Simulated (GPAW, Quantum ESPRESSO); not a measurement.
# Ag L₃-edge XANES of Ag (Silver, Fm-3m), part 3 of 4

Do two independent programs agree on the Ag L₃ edge of Ag (Silver, Fm-3m)? The same cell and functional are run with XSpectra and with GPAW.

Quantum ESPRESSO 7.5 and GPAW 26.7.0; core-hole supercells, plane-wave PAW PBE.

So far. Step 7 (Spectrum with XCH, Ag atom 1 (Quantum ESPRESSO)): Main maxima below 30 eV (height): 9.6 eV (1.17), 16.4 eV (1.32), 23.2 eV (1.49) and 25.6 eV (1.55).  Step 8 (The field without a hole (GPAW)): The mesh shows no gap, so the system is treated as a metal and the core electron is put at the Fermi level (neutral cell).

**9. Spectrum without a core hole, Ag atom 1 (GPAW)**

Level of this step: X-ray absorption from dipole matrix elements to empty bands, plane-wave PAW PBE (GPAW).

This cheap baseline ignores the attraction of the hole: it shows the absorber's empty states as they are in the ground state. The data set with a hole of occupation 0 only carries the core orbital.

Contents of xas.py:

```python
import numpy as np
from ase import Atoms
from ase.parallel import parprint, paropen
from gpaw import GPAW, PW, FermiDirac, Mixer, MixerDif, setup_paths
from gpaw.test import gen
setup_paths.insert(0, '.')
gen('Ag', name='nch2p', xcname='PBE', corehole=(2, 1, 0), write_xml=True)
from gpaw.mpi import world
world.barrier()

atoms = Atoms('Ag',
    cell=[[0, 2.04275, 2.04275],
     [2.04275, 0, 2.04275],
     [2.04275, 2.04275, 0]],
    scaled_positions=[[0, 0, 0]],
    pbc=True)
atoms.calc = calc = GPAW(legacy_gpaw=True, mode=PW(500), xc='PBE', setups={0: 'nch2p'},
    kpts={'size': (14, 14, 14), 'gamma': True}, occupations=FermiDirac(0.1),
    charge=0, mixer=Mixer(0.1, 5, 50), maxiter=150,
    convergence={'density': 0.0001}, txt='scf.txt')
energy = atoms.get_potential_energy() + calc.get_reference_energy()
ef = calc.get_fermi_level()
out = dict(energy=energy, fermi=ef, forces=atoms.get_forces().tolist())
parprint(f'all-electron energy {energy:.4f} eV, Fermi level {ef:.4f} eV')
ev = np.array([[calc.get_eigenvalues(k, s) for k in range(len(calc.get_ibz_k_points()))] for s in range(calc.get_number_of_spins())])
out['homo'], out['lumo'], out['counts'] = ev[ev < ef].max(), ev[ev > ef].min(), sorted(set((ev < ef).sum((0, 2)).tolist()))
out['filled'] = (ev[:, 0] < ef).sum(1).tolist()

from ase.units import Ha
from gpaw.xas import dipole_matrix_elements
nb = int(calc.get_number_of_electrons() / 2) + 14
top = nb
nscf = calc.fixed_density(kpts={'size': (13, 13, 13), 'gamma': True},
    convergence={'eigenstates': 1.0}, txt='nscf.txt')
nscf.diagonalize_full_hamiltonian(nbands=nb)
cell = atoms.cell.array
ops = [cell.T @ U.T @ np.linalg.inv(cell.T) for U in nscf.wfs.kd.symmetry.op_scc]
E = np.arange(-25, 34, 0.1)
fwhm = np.interp(E, [4, 25], [2.4, 3.5])
Y, X, zero, highest = 0, 0, 1e9, 1e9
for spin in range(nscf.get_number_of_spins()):
    wfs = nscf.wfs
    A = dipole_matrix_elements(wfs.setups[0])
    eps = np.zeros((wfs.kd.nibzkpts, nb))
    d = np.zeros((3, A.shape[1], wfs.kd.nibzkpts, nb), complex)
    for kpt in wfs.kpt_u:
        if kpt.s == spin and 0 in kpt.P_ani:
            eps[kpt.k] = kpt.eps_n * Ha
            d[:, :, kpt.k] = (kpt.weight * wfs.nspins / 2) ** 0.5 * np.inner(A, kpt.P_ani[0])
    world.sum(eps)
    world.sum(d)
    T = np.einsum('amkn,bmkn->abkn', d, d.conj()).real
    T = sum(np.einsum('ai,ijkn,bj->abkn', R, T, R) for R in ops) / len(ops)
    empty = eps > ef
    zero, highest = min(zero, eps[empty].min()), min(highest, eps[:, top - 1].min())
    lines = [(eps, T, empty)] if spin == 0 else lines + [(eps, T, empty)]
for eps, T, empty in lines:
    f = np.einsum('aakn->akn', T).reshape(3, -1)
    x = eps.ravel() - zero
    w = np.interp(x, E, fwhm) / 2.35482
    g = np.exp(-0.5 * ((E[:, None] - x) / w) ** 2) / (w * (2 * np.pi) ** 0.5)
    Y = Y + (f * empty.ravel()) @ g.T
    X = X + (f * ~empty.ravel()) @ g.T
out.update(E=E.round(2).tolist(), xas=Y.tolist(), xes=X.tolist(), zero=zero, valid=highest - zero, nk=len(eps), nb=nb)
for i in range(0, len(E), 10):
    parprint(f'{E[i]:7.2f}', *(f'{v:10.3e}' for v in Y[:, i]))
import json
with paropen('out.json', 'w') as f:
    json.dump(out, f)
```

Command:

```sh
> OMP_NUM_THREADS=1 mpirun -n 4 gpaw python xas.py
```

Numbers of over 12 decimals in the logs are rounded to 6 here.

The log of the run:

```text
Input parameters:
  convergence: {density: 0.0001}
  kpts: {gamma: True,
         size: (14, 14, 14)}
  maxiter: 150
  mixer: {backend: pulay,
          beta: 0.1,
          method: separate,
          nmaxold: 5,
          weight: 50}
  mode: {ecut: 500.0,
         name: pw}
  occupations: {fixmagmom: False,
                name: fermi-dirac,
                width: 0.1}
  setups: {0: nch2p}
  xc: PBE

Initialize ...

[...]
*d    :     0.726381
--------------------------------

Diagonalizing with gridspacing h=0.050

state   all-electron     PAW
-------------------------------
5s:      -0.161719    -0.161848
4p:      -2.152673    -2.153187
4d:      -0.273619    -0.274436
*f:                    0.069174
-------------------------------
all-electron energy -144600.6806 eV, Fermi level 8.2180 eV
[...]
32.00  3.752e-06  3.752e-06  3.752e-06
  33.00  3.786e-06  3.786e-06  3.786e-06
[key lines of the parts left out:]
Converged after 9 iterations.
Dipole moment: (-0.000000, 0.000000, 0.000000) |e|*Ang
Free energy:     -2.857471
Fermi level: 8.21795
```

The Ag L₃ spectrum, Ag atom 1, no core hole (energy from the lowest empty level; intensity scaled to a mean of 1 over the first 20 eV):

```csv
E (eV),intensity
-2.0,0.03
-0.5,0.35
1.0,0.77
2.5,0.78
4.0,0.92
5.5,0.95
7.0,1.03
8.5,1.14
10.0,1.15
11.5,1.12
13.0,1.05
14.5,0.95
16.0,1.03
17.5,1.20
19.0,0.99
20.5,0.76
22.0,0.95
23.5,1.32
25.0,1.45
26.5,1.36
28.0,1.13
29.5,0.99
31.0,1.00
```

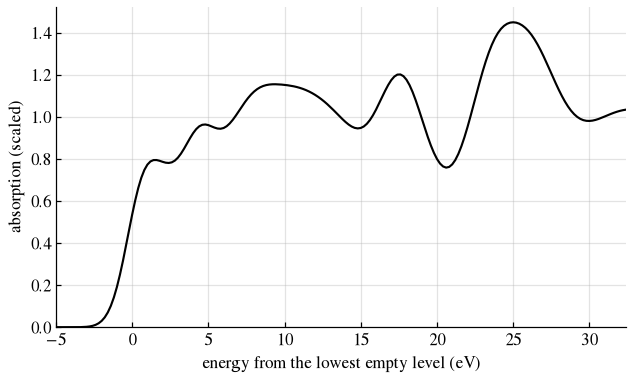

The Ag L₃ edge, Ag atom 1, no core hole: main maxima at 9.4, 17.6 and 25.0 eV.

Main maxima below 30 eV (height): 9.4 eV (1.15), 17.6 eV (1.20) and 25.0 eV (1.45). 

The same matrix elements for filled bands give the Ag L₃ emission of Ag atom 1 (ground-state approximation; energy from the lowest empty level, largest value 1):

```csv
E (eV),emission
-24.0,0.00
-22.5,0.00
-21.0,0.00
-19.5,0.00
-18.0,0.00
-16.5,0.00
-15.0,0.00
-13.5,0.00
-12.0,0.00
-10.5,0.00
-9.0,0.00
-7.5,0.09
-6.0,0.52
-4.5,0.97
-3.0,0.77
-1.5,0.20
0.0,0.03
1.5,0.00
3.0,0.00
```

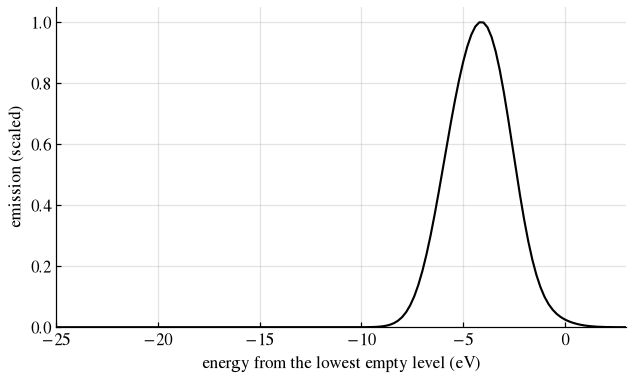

X-ray emission from the filled bands.

Emission maxima: -4.2 eV (1.00).

**10. Supercell without a hole, the energy reference (GPAW)**

Total energies of two programs can't be mixed, so the cell and mesh of GPAW's hole run get a reference energy of their own.

Contents of scf.py:

```python
import numpy as np
from ase import Atoms
from ase.parallel import parprint, paropen
from gpaw import GPAW, PW, FermiDirac, Mixer, MixerDif, setup_paths
from gpaw.test import gen
setup_paths.insert(0, '.')
gen('Ag', name='nch2p', xcname='PBE', corehole=(2, 1, 0), write_xml=True)
from gpaw.mpi import world
world.barrier()

atoms = Atoms('Ag8',
    cell=[[0, 4.0855, 4.0855],
     [4.0855, 0, 4.0855],
     [4.0855, 4.0855, 0]],
    scaled_positions=[[0, 0, 0],
     [0, 0, 0.5],
     [0, 0.5, 0],
     [0.5, 0, 0],
     [0, 0.5, 0.5],
     [0.5, 0, 0.5],
     [0.5, 0.5, 0],
     [0.5, 0.5, 0.5]],
    pbc=True)
atoms.calc = calc = GPAW(legacy_gpaw=True, mode=PW(500), xc='PBE', setups={0: 'nch2p'},
    kpts={'size': (5, 5, 5), 'gamma': True}, occupations=FermiDirac(0.1),
    charge=0, mixer=Mixer(0.1, 5, 50), maxiter=150,
    convergence={'density': 0.0001}, txt='scf.txt')
energy = atoms.get_potential_energy() + calc.get_reference_energy()
ef = calc.get_fermi_level()
out = dict(energy=energy, fermi=ef, forces=atoms.get_forces().tolist())
parprint(f'all-electron energy {energy:.4f} eV, Fermi level {ef:.4f} eV')
ev = np.array([[calc.get_eigenvalues(k, s) for k in range(len(calc.get_ibz_k_points()))] for s in range(calc.get_number_of_spins())])
out['homo'], out['lumo'], out['counts'] = ev[ev < ef].max(), ev[ev > ef].min(), sorted(set((ev < ef).sum((0, 2)).tolist()))
out['filled'] = (ev[:, 0] < ef).sum(1).tolist()
import json
with paropen('out.json', 'w') as f:
    json.dump(out, f)
```

Command:

```sh
> OMP_NUM_THREADS=1 mpirun -n 4 gpaw python scf.py
```

The log of the run:

```text
Input parameters:
  convergence: {density: 0.0001}
  kpts: {gamma: True,
         size: (5, 5, 5)}
  maxiter: 150
  mixer: {backend: pulay,
          beta: 0.1,
          method: separate,
          nmaxold: 5,
          weight: 50}
  mode: {ecut: 500.0,
         name: pw}
  occupations: {fixmagmom: False,
                name: fermi-dirac,
                width: 0.1}
  setups: {0: nch2p}
  xc: PBE

Initialize ...

[...]
*s    :     0.838281
4p(6) :    -2.152673     0.097467
5p(0) :    -0.027117     1.000444
4d(10):    -0.273619     0.444645
*d    :     0.726381
--------------------------------

Diagonalizing with gridspacing h=0.050

state   all-electron     PAW
-------------------------------
5s:      -0.161719    -0.161848
4p:      -2.152673    -2.153187
4d:      -0.273619    -0.274436
*f:                    0.069174
-------------------------------
all-electron energy -1156805.3295 eV, Fermi level 8.2080 eV
[key lines of the parts left out:]
Converged after 10 iterations.
Dipole moment: (-0.000000, -0.000000, -0.000000) |e|*Ang
Free energy:    -22.766973
Fermi level: 8.20796
```

Reference energy: -1156805.329 eV with the cores included.

**11. Spectrum with XCH, Ag atom 1 (GPAW)**

The holes are 5.8 Å apart. The excited electron is kept in the cell, where it fills the lowest empty states and screens the hole. After the field has converged, empty bands are computed with the density fixed and the dipole matrix elements are summed.

Changes to xas.py since step 9:

```diff
@@ -6,3 +6,3 @@
 setup_paths.insert(0, '.')
-gen('Ag', name='nch2p', xcname='PBE', corehole=(2, 1, 0), write_xml=True)
+gen('Ag', name='fch2p', xcname='PBE', corehole=(2, 1, 1), write_xml=True)
 from gpaw.mpi import world
@@ -10,11 +10,18 @@
 
-atoms = Atoms('Ag',
-    cell=[[0, 2.04275, 2.04275],
-     [2.04275, 0, 2.04275],
-     [2.04275, 2.04275, 0]],
-    scaled_positions=[[0, 0, 0]],
+atoms = Atoms('Ag8',
+    cell=[[0, 4.0855, 4.0855],
+     [4.0855, 0, 4.0855],
+     [4.0855, 4.0855, 0]],
+    scaled_positions=[[0, 0, 0],
+     [0, 0, 0.5],
+     [0, 0.5, 0],
+     [0.5, 0, 0],
+     [0, 0.5, 0.5],
+     [0.5, 0, 0.5],
+     [0.5, 0.5, 0],
+     [0.5, 0.5, 0.5]],
     pbc=True)
-atoms.calc = calc = GPAW(legacy_gpaw=True, mode=PW(500), xc='PBE', setups={0: 'nch2p'},
-    kpts={'size': (14, 14, 14), 'gamma': True}, occupations=FermiDirac(0.1),
-    charge=0, mixer=Mixer(0.1, 5, 50), maxiter=150,
+atoms.calc = calc = GPAW(legacy_gpaw=True, mode=PW(500), xc='PBE', setups={0: 'fch2p'},
+    kpts={'size': (5, 5, 5), 'gamma': True}, occupations=FermiDirac(0.1),
+    charge=-1, mixer=Mixer(0.1, 5, 50), maxiter=150,
     convergence={'density': 0.0001}, txt='scf.txt')
@@ -30,10 +37,9 @@
 from gpaw.xas import dipole_matrix_elements
-nb = int(calc.get_number_of_electrons() / 2) + 14
-top = nb
-nscf = calc.fixed_density(kpts={'size': (13, 13, 13), 'gamma': True},
-    convergence={'eigenstates': 1.0}, txt='nscf.txt')
-nscf.diagonalize_full_hamiltonian(nbands=nb)
+nb = int(calc.get_number_of_electrons() / 2) + 84
+top, nb = nb, nb + 8 + nb // 12
+nscf = calc.fixed_density(kpts={'size': (7, 7, 7), 'gamma': True}, nbands=nb,
+    convergence={'bands': top, 'eigenstates': 1e-5}, maxiter=60, txt='nscf.txt')
 cell = atoms.cell.array
 ops = [cell.T @ U.T @ np.linalg.inv(cell.T) for U in nscf.wfs.kd.symmetry.op_scc]
-E = np.arange(-25, 34, 0.1)
+E = np.arange(-6, 34, 0.1)
 fwhm = np.interp(E, [4, 25], [2.4, 3.5])
```

Command:

```sh
> OMP_NUM_THREADS=1 mpirun -n 4 gpaw python xas.py
```

The log of the run:

```text
Input parameters:
  charge: -1
  convergence: {density: 0.0001}
  kpts: {gamma: True,
         size: (5, 5, 5)}
  maxiter: 150
  mixer: {backend: pulay,
          beta: 0.1,
          method: separate,
          nmaxold: 5,
          weight: 50}
  mode: {ecut: 500.0,
         name: pw}
  occupations: {fixmagmom: False,
                name: fermi-dirac,
                width: 0.1}
  setups: {0: fch2p}
  xc: PBE

Initialize ...

[... PAW data sets ...]

Reference energy: -1153377.780452  # eV

Spin-paired calculation

[... convergence settings ...]
Symmetries present (total): 48
  [... symmetry matrices ...]

125 k-points: 5 x 5 x 5 Monkhorst-Pack grid
10 k-points in the irreducible part of the Brillouin zone
       k-points in crystal coordinates                weights
   0:     0.00000000    0.00000000    0.00000000          1/125
   1:     0.20000000    0.20000000    0.00000000          6/125
   2:     0.20000000    0.20000000    0.20000000          8/125
   3:     0.40000000    0.20000000   -0.20000000         24/125
   4:     0.40000000    0.20000000    0.20000000         12/125
   5:     0.40000000    0.40000000   -0.40000000         24/125
   6:     0.40000000    0.40000000   -0.20000000         12/125
   7:     0.40000000    0.40000000    0.00000000          6/125
   8:     0.40000000    0.40000000    0.20000000         24/125
   9:     0.40000000    0.40000000    0.40000000          8/125

Wave functions: Plane wave expansion
  Cutoff energy: 500.000 eV
  Number of coefficients (min, max): 3447, 3495
  Pulay-stress correction: 0.000000 eV/Ang^3 (de/decut=0.000000)
  Using FFTW library
  Wavefunction extrapolation:
    Improved wavefunction reuse through dual PAW basis

Occupation numbers: Fermi-Dirac:
  width: 0.1000  # eV

Eigensolver
   Davidson(niter=2)

Densities:
  Coarse grid: 30*30*30 grid
  Fine grid: 60*60*60 grid
  Total Charge: 0.000000

Density mixing:
  Method: separate
  Backend: pulay
  Linear mixing parameter: 0.1
  old densities: 5
  Width of damping distribution: 1.1
  Damping of long wavelength oscillations: 50

[... Hamiltonian set-up ...]
Number of atoms: 8
Number of atomic orbitals: 96
Number of bands in calculation: 87
Number of valence electrons: 137
Bands to converge: occupied

... initialized

Initializing position-dependent things.

Density initialized from atomic densities
Creating initial wave functions:
  87 bands from LCAO basis set

                    Ag
              Ag
               Ag
        Ag         Ag

            Ag
              Ag
       Ag

Atomic positions and initial magnetic moments

Positions:
   0 Ag     0.000000    0.000000    0.000000    ( 0.0000,  0.0000,  0.0000)
   1 Ag     2.042750    2.042750    0.000000    ( 0.0000,  0.0000,  0.0000)
   2 Ag     2.042750    0.000000    2.042750    ( 0.0000,  0.0000,  0.0000)
   3 Ag     0.000000    2.042750    2.042750    ( 0.0000,  0.0000,  0.0000)
   4 Ag     4.085500    2.042750    2.042750    ( 0.0000,  0.0000,  0.0000)
   5 Ag     2.042750    4.085500    2.042750    ( 0.0000,  0.0000,  0.0000)
   6 Ag     2.042750    2.042750    4.085500    ( 0.0000,  0.0000,  0.0000)
   7 Ag     4.085500    4.085500    4.085500    ( 0.0000,  0.0000,  0.0000)

Unit cell:
           periodic     x           y           z      points  spacing
  1. axis:    yes    0.000000    4.085500    4.085500    30     0.1573
  2. axis:    yes    4.085500    0.000000    4.085500    30     0.1573
  3. axis:    yes    4.085500    4.085500    0.000000    30     0.1573

  Lengths:   5.777770   5.777770   5.777770
  Angles:   60.000000  60.000000  60.000000

Effective grid spacing dv^(1/3) = 0.1716

iter:   1   -34.051936
iter:   2   -32.196481   -1.92  -1.41
iter:   3   -30.281343   -1.93  -1.50
iter:   4   -30.254864   -3.29  -1.90
iter:   5   -30.233912c  -3.06  -1.94
iter:   6   -30.161195   -3.56  -2.82
iter:   7   -30.166175   -4.08  -3.00
iter:   8   -30.158455c  -4.17  -2.89
iter:   9   -30.157794c  -6.04  -3.70
iter:  10   -30.157541c  -5.97  -4.00
iter:  11   -30.157657c  -6.18  -4.07c
iter:  12   -30.157564c  -6.67  -4.07c
iter:  13   -30.157548c  -7.85c -4.81c

Converged after 13 iterations.

Dipole moment: (-0.000000, -0.000000, -0.000000) |e|*Ang

Energy contributions relative to reference atoms: (reference = -1153377.780452)

Kinetic:        +12.136768
Potential:      -20.666770
External:        +0.000000
XC:             -23.022703
Entropy (-ST):   -0.057611
Local:           +1.423963
SIC:             +0.000000
--------------------------
Free energy:    -30.186354
Extrapolated:   -30.157548

Showing only first 2 kpts
 Kpt  Band  Eigenvalues  Occupancy
  0    66      7.60516    1.99958
  0    67      7.60516    1.99958
  0    68      8.01764    1.97409
  0    69      9.78084    0.00000

  1    66      7.71219    1.99876
  1    67      7.71219    1.99876
  1    68      7.77392    1.99771
[...]
Fermi level: 8.45096

No gap
No difference between direct/indirect transitions

Forces in eV/Ang:
  0 Ag    0.00000    0.00000    0.00000
  1 Ag   -0.00000   -0.00000    0.00000
  2 Ag    0.00000    0.00000   -0.00000
  3 Ag   -0.00000    0.00000    0.00000
  4 Ag    0.00000    0.00000   -0.00000
  5 Ag   -0.00000   -0.00000    0.00000
  6 Ag   -0.00000    0.00000   -0.00000
  7 Ag    0.00000    0.00000    0.00000
Scalar-relativistic atomic PBE calculation for Ag (Silver, Z=47)
Core hole in 2p state (2p occupation: 5.0)
750 radial gridpoints.
|------------------------------------------------|
|------------------------------------------------|
[... the atom generator's iteration count ...]

Energy contributions:
-------------------------
Kinetic:    +5388.572391
XC:          -144.159728
Potential: -10433.159602
-------------------------
Total:      -5188.746940

state      eigenvalue         ekin         rmax
-----------------------------------------------
1s^2.0 :  -936.881598  1182.521368        0.020
2s^2.0 :  -141.110553   247.050468        0.113
2p^5.0 :  -127.566368   235.694848        0.091
3s^2.0 :   -26.684794    70.027837        0.329
3p^6.0 :   -22.113716    65.305008        0.320
3d^10.0:   -14.877319    59.903234        0.266
4s^2.0 :    -4.105579    17.917840        0.805
4p^6.0 :    -2.739812    15.038497        0.852
4d^10.0:    -0.763952     9.192619        0.978
5s^1.0 :    -0.469851     2.043573        2.270
5p^0.0 :    -0.268896     1.150635        2.876
-----------------------------------------------
(units: Bohr and Hartree)

Generating PAW setup
Kinetic energy of the core from tauc = 5337.202345141231
Cutoffs:
rc(s)=2.430
rc(p)=2.510
rc(d)=2.230
rc(vbar)=2.460
rc(comp)=2.370
rc(nct)=2.510

Kinetic energy of the core states: 5204.371648
Charge: 1.0
Core electrons: 29.0
Valence electrons: 17.0
Pseudo-core charge: 0.052174
Shape function alpha=1.780
Pseudo-electron charge 5.117194
state    eigenvalue         norm
--------------------------------
5s(1) :    -0.469851     1.101693
*s    :     0.530149
4p(6) :    -2.739812     0.076224
5p(0) :    -0.268896     1.011933
4d(10):    -0.763952     0.350599
*d    :     0.236048
--------------------------------

Diagonalizing with gridspacing h=0.050

state   all-electron     PAW
-------------------------------
5s:      -0.469851    -0.470095
4p:      -2.739812    -2.740288
4d:      -0.763952    -0.764808
*f:                   -0.022195
-------------------------------
all-electron energy -1153407.9380 eV, Fermi level 8.4510 eV
[...]
31.00  3.123e-06  3.123e-06  3.123e-06
  32.00  3.173e-06  3.173e-06  3.173e-06
  33.00  3.137e-06  3.137e-06  3.137e-06
```

[end of part 3 of 4]

[Banner, clock and machine lines of the logs are left out without a mark of their own.]

[Logs are printed without paths, hosts, clocks, repeated set-up lines and the standing remarks that a program may print on its own settings, such as how far it seeks lower states.]

[Hosts, paths, dates, database ids (printed as entryN), source tags and the programs' standing remarks are cut or masked in the printed files.]

[Lists of maxima count a maximum above −3 eV only where it reaches 4 % of the highest in the window and stands out from its surroundings by 2 % of it (1.5 % where it reaches 55 %); shoulders and weaker maxima are passed over, and of the rest the first, up to two pre-edge ones and the few strongest are named.]
